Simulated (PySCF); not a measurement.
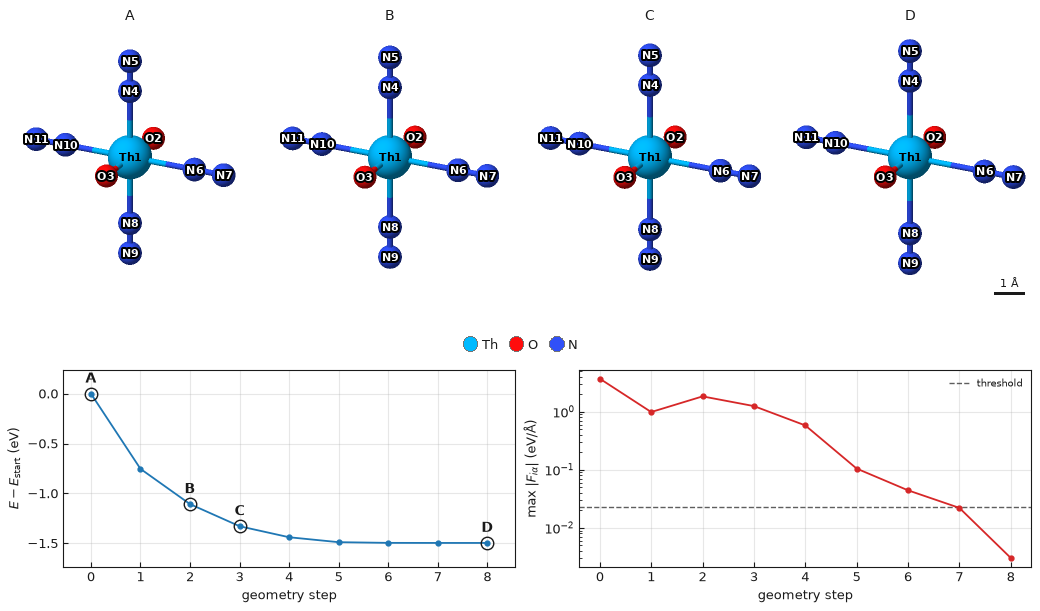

Frames of a relaxation of ThN8O2, marked on the history of the run. Style: ball-and-stick. Shown at a tilt.

Method: RKS r2SCAN, Th Stuttgart RSC 1997 with ECP60, O def2-SVP, N def2-SVP; non-relativistic Hamiltonian with scalar-relativistic core potentials; density fitting in PySCF 2.14.0.

Input file:
```
mol = gto.M(atom='''
Th    -0.00000     0.00000     0.00000
O      0.00000    -0.00000     1.82480
O     -0.00000     0.00000    -1.82480
N      2.45020    -0.00000    -0.00000
N      3.56020    -0.00000    -0.00000
N      0.00000     2.45020     0.00000
N      0.00000     3.56020     0.00000
N     -2.45020     0.00000     0.00000
N     -3.56020     0.00000     0.00000
N     -0.00000    -2.45020    -0.00000
N     -0.00000    -3.56020    -0.00000''',
    basis={'Th': 'Stuttgart RSC 1997', 'O': 'def2-SVP', 'N': 'def2-SVP'},
    ecp={'Th': 'Stuttgart RSC 1997'},
    charge=0, spin=0)
mf = dft.RKS(mol, xc='R2SCAN')
mf.grids.atom_grid = (50, 194)  # f atoms: at least (60, 302), unpruned
mf = mf.density_fit()  # Th AutoAux, O def2-universal-JKFIT, N def2-universal-JKFIT
mf.conv_tol = 1e-08; mf.max_cycle = 55
mf.kernel(dm0)
# quasi-Newton relaxation in Cartesian coordinates to a largest gradient under 0.00045 Eh/bohr, steps kept in the point group
```

Command:
```bash
OMP_NUM_THREADS=4 python run.py
```

Q: Describe the path.

A: Over 8 geometry steps the energy falls by 1.497 eV. The largest force component goes from 3.7 to 0.003 eV/Å. The largest moves after the best rigid fit, 0.38 Å, are those of N4, N6, N8 and N10. Largest moves by element: N 0.38 Å, O 0.09 Å. Th stays in place. Among the contacts that change: Th1–N10 2.450 → 2.831 Å, Th1–O2 1.825 → 1.919 Å, N10–N11 1.110 → 1.104 Å. From step 0 to 2: N atoms move most (0.14 Å), energy −1.107 eV. From step 2 to 3: N atoms move most (0.09 Å), energy −0.222 eV. From step 3 to 8: N atoms move most (0.16 Å), energy −0.167 eV.

```json
{"step": "0", "E − E(0), eV": "0.0000", "largest force component, eV/Å": "3.7002"}
{"step": "1", "E − E(0), eV": "-0.7540", "largest force component, eV/Å": "0.9866"}
{"step": "2", "E − E(0), eV": "-1.1075", "largest force component, eV/Å": "1.8358"}
{"step": "3", "E − E(0), eV": "-1.3291", "largest force component, eV/Å": "1.2495"}
{"step": "4", "E − E(0), eV": "-1.4395", "largest force component, eV/Å": "0.5807"}
{"step": "5", "E − E(0), eV": "-1.4890", "largest force component, eV/Å": "0.1049"}
{"step": "6", "E − E(0), eV": "-1.4958", "largest force component, eV/Å": "0.0443"}
{"step": "7", "E − E(0), eV": "-1.4965", "largest force component, eV/Å": "0.0221"}
{"step": "8", "E − E(0), eV": "-1.4966", "largest force component, eV/Å": "0.0030"}
```

Timing: the PySCF run behind this (11 atoms in its input) took 2.4 min on 4 threads of Arm Neoverse V2. The host was shared with other jobs, which can slow a run.
